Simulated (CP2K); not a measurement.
# AM1 run of C6HF5 (pentafluorobenzene)

What is the vertical singlet–triplet gap of C6HF5 (pentafluorobenzene) at AM1? 

Program for the calculation: CP2K 2026.2.

2 further runs of the same task are left out: 2 that didn't finish.

### 1 The molecule

C6HF5 has 12 atoms, charge 0, and is taken as a singlet. As SMILES, `Fc1cc(F)c(F)c(F)c1F`. The shape is that of a GFN2-xTB optimisation.

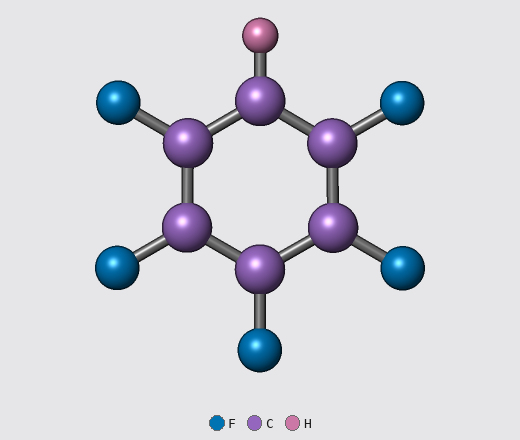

The structure, seen from a chosen angle (fluorine blue, carbon purple, hydrogen pink).

### 2 Energy and gradient at AM1

mol.inp reads:

```
&GLOBAL
   PROJECT mol
   RUN_TYPE ENERGY_FORCE
   PRINT_LEVEL MEDIUM
&END GLOBAL

&FORCE_EVAL
   METHOD Quickstep
   &DFT
      CHARGE 0
      MULTIPLICITY 1
      &QS
         METHOD AM1
         EPS_DEFAULT 1.0E-10
         &SE
            &COULOMB
               CUTOFF [angstrom] 50
               RC_RANGE [angstrom] 0
            &END COULOMB
            &EXCHANGE
               CUTOFF [angstrom] 50
               RC_RANGE [angstrom] 0
            &END EXCHANGE
         &END SE
      &END QS
      &POISSON
         PERIODIC NONE
         POISSON_SOLVER ANALYTIC
      &END POISSON
      &SCF
         SCF_GUESS ATOMIC
         EPS_SCF 1.0E-06
         MAX_SCF 50
         &OT ON
            MINIMIZER CG
            PRECONDITIONER FULL_ALL
         &END OT
         &OUTER_SCF
            EPS_SCF 1.0E-06
            MAX_SCF 10
         &END OUTER_SCF
      &END SCF
      &PRINT
         &MOMENTS
            PERIODIC F
            REFERENCE COM
            MAX_MOMENT 1
         &END MOMENTS
         &MO_CUBES
            NLUMO 3
            NHOMO -1
            WRITE_CUBE F
         &END MO_CUBES
         &HIRSHFELD OFF
         &END HIRSHFELD
      &END PRINT
   &END DFT
   &SUBSYS
      &CELL
         ABC [angstrom] 20.5 20.8 18.6
         PERIODIC NONE
      &END CELL
      &COORD
         F     12.399585     8.618680     9.334190
         C     11.397405     9.497700     9.315500
         C     11.564535    10.706260     8.663030
         C     10.520395    11.613850     8.647320
         F     10.675095    12.780050     8.020290
         C      9.311425    11.327660     9.276410
         F      8.308855    12.205720     9.258620
         C      9.155155    10.107650     9.930530
         F      8.003875     9.822530    10.535310
         C     10.198915     9.185970     9.952980
         F     10.044375     8.019950    10.579710
         H     12.496125    10.937980     8.173000
      &END COORD
   &END SUBSYS
   &PRINT
      &FORCES ON
      &END FORCES
   &END PRINT
&END FORCE_EVAL
```

The run is started by

```
$ OMP_NUM_THREADS=1 cp2k.psmp mol.inp > mol.out
```

Output:

```text
CP2K| version string:                                       CP2K version 2026.2
 CP2K| Input file name                                                   mol.inp

 GLOBAL| Basis set file name                                           BASIS_SET
 GLOBAL| Potential file name                                           POTENTIAL
 GLOBAL| Coordinate file name                                      __STD_INPUT__
 GLOBAL| Method name                                                        CP2K
 GLOBAL| Project name                                                        mol
 GLOBAL| Run type                                                   ENERGY_FORCE
 GLOBAL| FFT library                                                       FFTW3
 GLOBAL| Diagonalization library                                       ScaLAPACK
 GLOBAL| Global print level                                               MEDIUM
 GLOBAL| Total number of message passing processes                             1
 GLOBAL| Number of threads for this process                                    1
 GLOBAL| CPU model name                          Intel(R) Xeon(R) Platinum 8488C

 CELL| Volume [angstrom^3]:                                          7931.040000
 CELL| Vector a [angstrom]:      20.500     0.000     0.000   |a| =    20.500000
 CELL| Vector b [angstrom]:       0.000    20.800     0.000   |b| =    20.800000
 CELL| Vector c [angstrom]:       0.000     0.000    18.600   |c| =    18.600000
 CELL| Angle (b,c), alpha [degree]:                                    90.000000
 CELL| Angle (a,c), beta  [degree]:                                    90.000000
 CELL| Angle (a,b), gamma [degree]:                                    90.000000
 CELL| Numerically orthorhombic:                                             YES
 CELL| Periodicity                                                          NONE

 GENERATE|  Preliminary Number of Bonds generated:                             0
 GENERATE|  Achieved consistency in connectivity generation.

                                   2008 - 2015

 SEMIEMPIRICAL|                             Coulomb Integral cutoff/taper values
 SEMIEMPIRICAL| Cutoff [a.u.]                                             94.486
 SEMIEMPIRICAL| Taper  [a.u.]                                             94.486
 SEMIEMPIRICAL| Range  [a.u.]                                              0.000

 SEMIEMPIRICAL|                            Exchange Integral cutoff/taper values
 SEMIEMPIRICAL| Cutoff [a.u.]                                             94.486
 SEMIEMPIRICAL| Taper  [a.u.]                                             94.486
 SEMIEMPIRICAL| Range  [a.u.]                                              0.000

 ATOMIC KIND INFORMATION

  1. Atomic kind: F                                     Number of atoms:       5

     Orbital Basis Set                                           Fluorine_STO-6G

       Number of orbital shell sets:                                           2
       Number of orbital shells:                                               2
       Number of primitive Cartesian functions:                               12
       Number of Cartesian basis functions:                                    4
       Number of spherical basis functions:                                    4
       Norm type:                                                              2

     AE Potential information for                                       Fluorine
       Gaussian exponent of the core charge distribution:               3.858025
       Electronic configuration (s p d ...):                       2   5   0   0

  2. Atomic kind: C                                     Number of atoms:       6

     Orbital Basis Set                                             Carbon_STO-6G

       Number of orbital shell sets:                                           2
       Number of orbital shells:                                               2
       Number of primitive Cartesian functions:                               12
       Number of Cartesian basis functions:                                    4
       Number of spherical basis functions:                                    4
       Norm type:                                                              2

     AE Potential information for                                         Carbon
       Gaussian exponent of the core charge distribution:               3.373250
       Electronic configuration (s p d ...):                       2   2   0   0

  3. Atomic kind: H                                     Number of atoms:       1

     Orbital Basis Set                                           Hydrogen_STO-6G

       Number of orbital shell sets:                                           1
       Number of orbital shells:                                               1
       Number of primitive Cartesian functions:                                6
       Number of Cartesian basis functions:                                    1
       Number of spherical basis functions:                                    1
       Norm type:                                                              2

     AE Potential information for                                       Hydrogen
       Gaussian exponent of the core charge distribution:              12.500000
       Electronic configuration (s p d ...):                       1   0   0   0

 MOLECULE KIND INFORMATION

 All atoms are their own molecule, skipping detailed information

 TOTAL NUMBERS AND MAXIMUM NUMBERS

  Total number of            - Atomic kinds:                                   3
                             - Atoms:                                         12
                             - Shell sets:                                    23
                             - Shells:                                        23
                             - Primitive Cartesian functions:                138
                             - Cartesian basis functions:                     45
                             - Spherical basis functions:                     45

  Maximum angular momentum of the orbital basis functions:                     1

 MODULE QUICKSTEP: ATOMIC COORDINATES IN ANGSTROM

   Atom Kind Element         X             Y             Z       Z(eff)     Mass
      1    1 F     9     12.399585      8.618680      9.334190   7.0000  18.9984
      2    2 C     6     11.397405      9.497700      9.315500   4.0000  12.0107
      3    2 C     6     11.564535     10.706260      8.663030   4.0000  12.0107
      4    2 C     6     10.520395     11.613850      8.647320   4.0000  12.0107
      5    1 F     9     10.675095     12.780050      8.020290   7.0000  18.9984
      6    2 C     6      9.311425     11.327660      9.276410   4.0000  12.0107
[... 4 lines of this table left out ...]
     11    1 F     9     10.044375      8.019950     10.579710   7.0000  18.9984
     12    3 H     1     12.496125     10.937980      8.173000   1.0000   1.0079

 SCF PARAMETERS         Density guess:                                    ATOMIC
                        --------------------------------------------------------
                        max_scf:                                              50
                        max_scf_history:                                       0
                        max_diis:                                              4
                        --------------------------------------------------------
                        eps_scf:                                        1.00E-06
                        eps_scf_history:                                0.00E+00
                        eps_diis:                                       0.00E+00
                        eps_eigval:                                     1.00E-05
                        --------------------------------------------------------
                        level_shift [a.u.]:                             0.000000
                        --------------------------------------------------------
                        Outer loop SCF in use
                        No variables optimised in outer loop
                        eps_scf                                         1.00E-06
                        max_scf                                               10
                        No outer loop optimization
                        step_size                                       5.00E-01

 PW_GRID| Information for grid number                                          1
 PW_GRID| Cutoff [a.u.]                                                      1.0
 PW_GRID| spherical cutoff:                                                   NO
 PW_GRID|   Bounds   1             -9       8                Points:          18
 PW_GRID|   Bounds   2             -9       8                Points:          18
 PW_GRID|   Bounds   3             -7       7                Points:          15
 PW_GRID| Volume element (a.u.^3)   11.01         Volume (a.u.^3)     53521.3115
 PW_GRID| Grid span                                                    FULLSPACE

 POISSON| Solver                                                        ANALYTIC
 POISSON| Periodicity                                                       NONE

 Extrapolation method: initial_guess

 Number of electrons:                                                         60
 Number of occupied orbitals:                                                 30
 Number of molecular orbitals:                                                30

 Number of orbital functions:                                                 45
 Number of independent orbital functions:                                     45

 SCF WAVEFUNCTION OPTIMIZATION

  ----------------------------------- OT ---------------------------------------
  Minimizer      : CG                  : conjugate gradient
  Preconditioner : FULL_ALL            : diagonalization, state selective
  Precond_solver : DEFAULT
  Line search    : 2PNT                : 2 energies, one gradient
  stepsize       :    0.15000000                  energy_gap     :    0.08000000
  eps_taylor     :   0.10000E-15                  max_taylor     :             4
  ----------------------------------- OT ---------------------------------------

  Step     Update method      Time    Convergence         Total energy    Change
  ------------------------------------------------------------------------------
     1 OT CG       0.15E+00    0.0     0.30098199      -104.9734795250 -1.05E+02
     - OT LS       0.11E+00    0.0                     -110.9545829426
     2 OT CG       0.11E+00    0.0     0.23536595      -112.0618583857 -7.09E+00
     - OT LS       0.55E-01    0.0                     -111.9846645670
     3 OT CG       0.55E-01    0.0     0.20432238      -113.9394395301 -1.88E+00
     - OT LS       0.73E-01    0.0                     -115.8629257727
[... 91 lines of this table left out ...]
     - OT LS       0.14E+00    0.0                     -117.8433555018
    50 OT CG       0.14E+00    0.0     0.00022102      -117.8433555025 -5.20E-06

  Leaving inner SCF loop after reaching    50 steps.

  Core-core repulsion energy [eV]:                           8027.53043435858854
  Core Hamiltonian energy [eV]:                             -5269.24054368330326
  Two-electron integral energy [eV]:                       -11929.94134439937625
  Electronic energy [eV]:                                  -11234.21121588299138

  Total energy [eV]:                                        -3206.68078152440285

  Atomic reference energy [eV]:                              3198.56214881900814
  Heat of formation [kcal/mol]:                              -187.22013266578989

  outer SCF iter =    1 RMS gradient =   0.22E-03 energy =       -117.8433555025

  ----------------------------------- OT ---------------------------------------
  Minimizer      : CG                  : conjugate gradient
  Preconditioner : FULL_ALL            : diagonalization, state selective
  Precond_solver : DEFAULT
  Line search    : 2PNT                : 2 energies, one gradient
  stepsize       :    0.15000000                  energy_gap     :    0.08000000
  eps_taylor     :   0.10000E-15                  max_taylor     :             4
  ----------------------------------- OT ---------------------------------------

  Step     Update method      Time    Convergence         Total energy    Change
  ------------------------------------------------------------------------------
     1 OT CG       0.15E+00    0.0     0.00045729      -117.8433583474 -2.84E-06
     - OT LS       0.36E+00    0.0                     -117.8433919286
     2 OT CG       0.36E+00    0.0     0.00009191      -117.8434094976 -5.12E-05
     - OT LS       0.39E+00    0.0                     -117.8434117204
     3 OT CG       0.39E+00    0.0     0.00002217      -117.8434117333 -2.24E-06
     - OT LS       0.37E+00    0.0                     -117.8434118572
     4 OT CG       0.37E+00    0.0     0.00000628      -117.8434118574 -1.24E-07
     - OT LS       0.37E+00    0.0                     -117.8434118672
     5 OT CG       0.37E+00    0.0     0.00000169      -117.8434118672 -9.75E-09
     - OT LS       0.38E+00    0.0                     -117.8434118679
     6 OT CG       0.38E+00    0.0     0.00000054      -117.8434118679 -7.21E-10

  *** SCF run converged in     6 steps ***

  Core-core repulsion energy [eV]:                           8027.53043435858854
  Core Hamiltonian energy [eV]:                             -5269.25571047010726
  Two-electron integral energy [eV]:                       -11929.91407838535088
  Electronic energy [eV]:                                  -11234.21274966278179

  Total energy [eV]:                                        -3206.68231530419416

  Atomic reference energy [eV]:                              3198.56214881900814
  Heat of formation [kcal/mol]:                              -187.25550247083100

  outer SCF iter =    2 RMS gradient =   0.54E-06 energy =       -117.8434118679
  outer SCF loop converged in   2 iterations or  110 steps

 POPULATION ANALYSIS

  # Atom   Element   Kind        Atomic population                    Net charge
       1      F         1                 7.072537                     -0.072537
       5      F         1                 7.072548                     -0.072548
       7      F         1                 7.063557                     -0.063557
       9      F         1                 7.060937                     -0.060937
      11      F         1                 7.063567                     -0.063567
       2      C         2                 3.895019                      0.104981
[... 4 lines of this table left out ...]
      10      C         2                 3.971266                      0.028734
      12      H         3                 0.820503                      0.179497
 # Total charge                          60.000000                      0.000000

 SE_DIPOLE| Dipole type                                             non-periodic
 SE_DIPOLE| Moment [a.u.]          -0.47514720      -0.11791997       0.24982225
 SE_DIPOLE| Moment [Debye]         -1.20770360      -0.29972265       0.63498475
 SE_DIPOLE| Derivative [a.u.]       0.00000000       0.00000000       0.00000000

 *** WARNING in qs_scf_post_se.F:140 :: Printing of MO cube files not ***
 *** implemented for Semi-Empirical method.                           ***

 ENERGY| Total FORCE_EVAL ( QS ) energy [hartree]           -117.843411868010946

 FORCES| Atomic forces [hartree/bohr]
 FORCES|   Atom     x               y               z               |f|
 FORCES|      1  2.22790362E-02 -2.03002296E-02  7.73355219E-04   3.01505034E-02
 FORCES|      2  1.61370208E-02 -2.86135934E-03 -5.11618472E-03   1.71687555E-02
 FORCES|      3  6.50751746E-03  1.46218024E-03 -3.37847426E-03   7.47661975E-03
 FORCES|      4  1.08136262E-02  9.65650187E-03 -9.03828602E-03   1.70842956E-02
 FORCES|      5  2.88349335E-03  2.67013552E-02 -1.40990187E-02   3.03324782E-02
 FORCES|      6 -1.04661499E-02  6.68750156E-03  1.05823892E-03   1.24652653E-02
[... 5 lines of this table left out ...]
 FORCES|     12  1.55441209E-02  3.83083482E-03 -8.16082001E-03   1.79692508E-02
 FORCES| Sum    -1.49880108E-15 -1.66533454E-16  8.32667268E-16
 FORCES| Total atomic force                                       1.72263544E-15

 MEMORY| Estimated peak process memory [MiB]                                 188

 -------------------------------------------------------------------------------
 ----                             MULTIGRID INFO                            ----
 -------------------------------------------------------------------------------
 total grid count     :           930              cutoff [a.u.]            1.00

 -------------------------------------------------------------------------------
 -                                                                             -
 -                                T I M I N G                                  -
 -                                                                             -
 -------------------------------------------------------------------------------
 SUBROUTINE                       CALLS  ASD         SELF TIME        TOTAL TIME
                                MAXIMUM       AVERAGE  MAXIMUM  AVERAGE  MAXIMUM
 CP2K                                 1  1.0    0.005    0.005    1.216    1.216
 qs_forces                            1  2.0    0.000    0.000    1.205    1.205
 qs_energies                          1  3.0    0.000    0.000    1.200    1.200
 scf_env_do_scf                       1  4.0    0.000    0.000    1.195    1.195
 scf_env_do_scf_inner_loop          110  5.0    0.009    0.009    1.174    1.174
 qs_scf_new_mos                     110  6.0    0.001    0.001    1.024    1.024
 qs_scf_loop_do_ot                  110  7.0    0.001    0.001    1.022    1.022
 ot_scf_mini                        110  8.0    0.002    0.002    0.956    0.956
 dbcsr_multiply_generic            1548 11.0    0.045    0.045    0.799    0.799
 ot_mini                            110  9.0    0.001    0.001    0.436    0.436
 qs_ot_get_p                        112  9.0    0.001    0.001    0.403    0.403
 make_m2s                          3096 12.0    0.026    0.026    0.384    0.384
 qs_ot_get_derivative                56 10.0    0.000    0.000    0.356    0.356
 qs_ot_get_derivative_diag           49 11.0    0.001    0.001    0.251    0.251
 make_images                       3096 13.0    0.051    0.051    0.235    0.235
 -------------------------------------------------------------------------------

 -------------------------------------------------------------------------------
```

Run time: 2.2 s. Hardware: 1 thread of Intel Xeon Platinum 8488C (Sapphire Rapids), shared host; peak memory 0.19 GiB.

(Continued in part 2 of 2.)
